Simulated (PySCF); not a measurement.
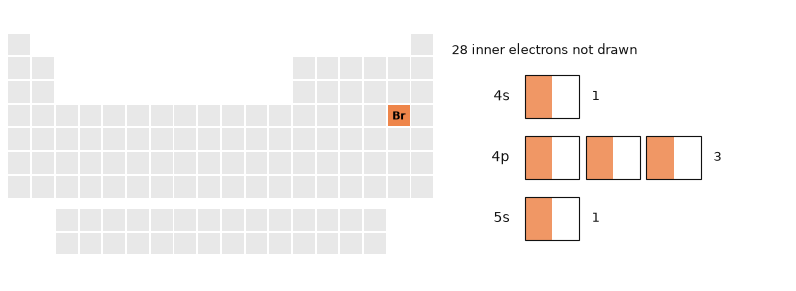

**Figure 1.** Left, the place of bromine in the periodic table; right, the outer shells of the nominal configuration: a box for each of the 2l + 1 orbitals, shaded by the share of the shell that is filled, with the electron count at the right.

## Atomic calculation, with input and output: Br²⁺

- system: Br²⁺, configuration 1s2 2s2 2p6 3s2 3p6 3d10 4s1 4p3 5s1, multiplicity 6.
- method: unrestricted M06-L, aug-cc-pVQZ-PP with ECP10, scalar-relativistic core potential (PySCF)

### Input file
```python
from pyscf import gto, scf, dft, mp, cc
mol = gto.M(atom="Br 0 0 0", charge=2, spin=5, symmetry="D2h",
            basis="aug-cc-pVQZ-PP",
            ecp="aug-cc-pVQZ-PP")
mf = dft.UKS(mol, xc="M06L")
mf.irrep_nelec = {'Ag': (5, 3), 'B1g': (1, 1), 'B2g': (1, 1), 'B3g': (1, 1), 'B1u': (2, 1), 'B2u': (2, 1), 'B3u': (2, 1)}
mf.kernel()
```

The script is an equivalent of what the driver set up; the driver started from orbitals of its own, so the log can be shorter than this script's would be, and it computed the properties (radii, ⟨L²⟩, response) afterwards. It held the occupations shell by shell, which the script's counts by irreducible representation don't always enforce.

Hardware: 1 CPU thread, shared host.

### Output (extracts)
```
damping factor = 0
level_shift factor = 0
DIIS = <class 'pyscf.scf.diis.CDIIS'>
diis_start_cycle = 1
diis_space = 10
diis_damp = 0
SCF conv_tol = 1e-09
SCF conv_tol_grad = None
number electrons alpha = 14  beta = 9
XC functionals = M06L
    Y. Zhao and D. G. Truhlar.,  J. Chem. Phys. 125, 194101 (2006)
    Y. Zhao and D. G. Truhlar.,  J. Chem. Phys. 125, 194101 (2006)
    Y. Zhao and D. G. Truhlar.,  Theor. Chem. Acc. 120, 215 (2008)
cycle= 1 E= -414.574841891139  delta_E= -0.0029  |g|= 0.0298  |ddm|= 0.809
cycle= 2 E= -414.574657318721  delta_E= 0.000185  |g|= 0.0461  |ddm|= 0.296
cycle= 3 E= -414.574646326426  delta_E= 1.1e-05  |g|= 0.0529  |ddm|= 0.178
cycle= 4 E= -414.574962897007  delta_E= -0.000317  |g|= 0.0129  |ddm|= 0.0743
cycle= 5 E= -414.57498911054  delta_E= -2.62e-05  |g|= 0.00462  |ddm|= 0.0151
cycle= 6 E= -414.574992656285  delta_E= -3.55e-06  |g|= 0.00139  |ddm|= 0.0136
cycle= 7 E= -414.574995527661  delta_E= -2.87e-06  |g|= 0.0435  |ddm|= 0.0068
cycle= 8 E= -414.574993423801  delta_E= 2.1e-06  |g|= 0.00632  |ddm|= 0.00462
cycle= 9 E= -414.574990101545  delta_E= 3.32e-06  |g|= 0.00565  |ddm|= 0.00404
cycle= 10 E= -414.574984996962  delta_E= 5.1e-06  |g|= 0.00755  |ddm|= 0.0043
[... 81 cycles left out ...]
cycle= 42 E= -414.574993430953  delta_E= -3.2e-07  |g|= 0.00986  |ddm|= 0.000876
cycle= 43 E= -414.574993339994  delta_E= 9.1e-08  |g|= 0.00841  |ddm|= 0.000425
cycle= 44 E= -414.574993380201  delta_E= -4.02e-08  |g|= 0.0159  |ddm|= 0.000607
cycle= 45 E= -414.574992765683  delta_E= 6.15e-07  |g|= 0.00845  |ddm|= 0.000599
cycle= 46 E= -414.574993265517  delta_E= -5e-07  |g|= 0.0102  |ddm|= 0.000397
cycle= 47 E= -414.574992880307  delta_E= 3.85e-07  |g|= 0.00688  |ddm|= 0.000816
cycle= 48 E= -414.574992762104  delta_E= 1.18e-07  |g|= 0.00735  |ddm|= 0.00212
cycle= 49 E= -414.574992126741  delta_E= 6.35e-07  |g|= 0.00633  |ddm|= 0.00171
cycle= 50 E= -414.574992879239  delta_E= -7.52e-07  |g|= 0.00664  |ddm|= 0.00103
cycle= 51 E= -4
```

### What the run reported

```tsv
quantity	value
outcome	not converged
total energy (valence electrons, under a core potential)	−414.574992 hartree
⟨S²⟩	8.751
SCF iterations	170
CPU time	63 s (integrals apart)
```

### Diagnosis

The run did not meet its convergence test in 170 iterations, so its last values are not results. This is not the ground configuration of the species.
